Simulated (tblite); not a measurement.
## Dissociation calculation, with input and output: C2H8AsGa

C2H8AsGa, SMILES C=[CH][GaH2-][AsH3+], computed with GFN1-xTB, U-SCC (tblite 0.8.0).

The geometry comes from this level: GFN2-xTB.

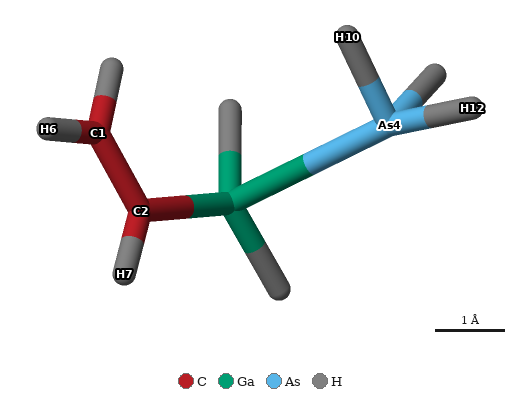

The structure as given in the input (stick view, seen at a tilt; atoms are numbered from 1 in the order of the input). Sticks mark near contacts. Bond lengths as drawn: As–Ga 2.81 Å, As–H 1.49 to 1.50 Å, C–C 1.33 Å, C–Ga 2.00 Å, C–H 1.08 to 1.09 Å and Ga–H 1.57 to 1.58 Å.

### The input (xtb_job.py)
```python
# GFN1-xTB bond snapping energies
import json
import numpy as np
from tblite.interface import Calculator

symbols = ["C", "C", "Ga", "As", "H", "H", "H", "H", "H", "H", "H", "H"]
numbers = np.array([6, 6, 31, 33, 1, 1, 1, 1, 1, 1, 1, 1])
positions = np.array([  # bohr
    [-1.484134, 3.973263, 0.370802],
    [0.074512, 2.786156, 1.947986],
    [-0.372881, -0.955200, 2.335607],
    [1.876838, -3.015001, -2.007494],
    [-2.933308, 2.928490, -0.644434],
    [-1.430598, 5.987465, 0.009770],
    [1.488273, 3.906121, 2.946026],
    [1.098876, -2.624697, 4.308859],
    [-2.843301, -2.145519, 1.141054],
    [0.267661, -1.724810, -3.925925],
    [0.496469, -5.428163, -2.460272],
    [3.761594, -3.688103, -4.021980],
])

def run(atoms, charge, uhf):
    tb = Calculator("GFN1-xTB", numbers[atoms], positions[atoms], charge=charge, uhf=uhf)
    tb.set("verbosity", 0)
    tb.add("spin-polarization", 1.0)
    return tb.singlepoint()

res = run(list(range(len(numbers))), 0, 0)
a, b = [0, 1, 2, 3, 4, 5, 6, 7, 8, 9, 10], [11]  # atoms on either side of the bond
channels = [[0, 1, 0, 1], [1, 0, -1, 0]]  # charge and unpaired electrons of a, then of b
print(f"whole molecule: E = {res.get('energy'):.8f} Eh")
print("fragment a:", " ".join(symbols[i] for i in a), "  fragment b:", " ".join(symbols[i] for i in b))
de = []
for qa, na, qb, nb in channels:
    ea, eb = run(a, qa, na).get("energy"), run(b, qb, nb).get("energy")
    de.append(float(ea + eb - res.get("energy")))
    print(f"a({qa:+d}, {na}) + b({qb:+d}, {nb}): E(a) = {ea:.6f}, E(b) = {eb:.6f} Eh, snapping energy {de[-1] * 627.5095:.3f} kcal/mol")
out = {k: np.asarray(res.get(k)).tolist() for k in ("energy", "gradient", "charges", "dipole", "orbital-energies", "orbital-occupations")}
out.update(symbols=symbols, positions=(positions * 0.529177210903).tolist(), snap=de)
json.dump(out, open("results.json", "w"))
```

Run on 1 thread of Intel Xeon @ 2.50GHz (Skylake/Cascade Lake), 189 GiB of memory available, shared host.

Command:
```bash
python xtb_job.py
```

### The program's output
```
whole molecule: E = -12.17970817 Eh
fragment a: C C Ga As H H H H H H H   fragment b: H
a(+0, 1) + b(+0, 1): E(a) = -11.599847, E(b) = -0.437242 Eh, snapping energy 89.495 kcal/mol
a(+1, 0) + b(-1, 0): E(a) = -11.102323, E(b) = -0.567809 Eh, snapping energy 319.763 kcal/mol
```

### Results in brief

| quantity | value |
| --- | --- |
| outcome | converged |
| total energy | −12.179708 hartree |
| basis functions | 42 |
| largest force | 0.545 eV/Å |
| HOMO | −11.18 eV |
| LUMO | −6.78 eV |
| dipole moment | 2.49 D |
| wall time | 0.91 s |
| peak memory | 0.068 GiB |
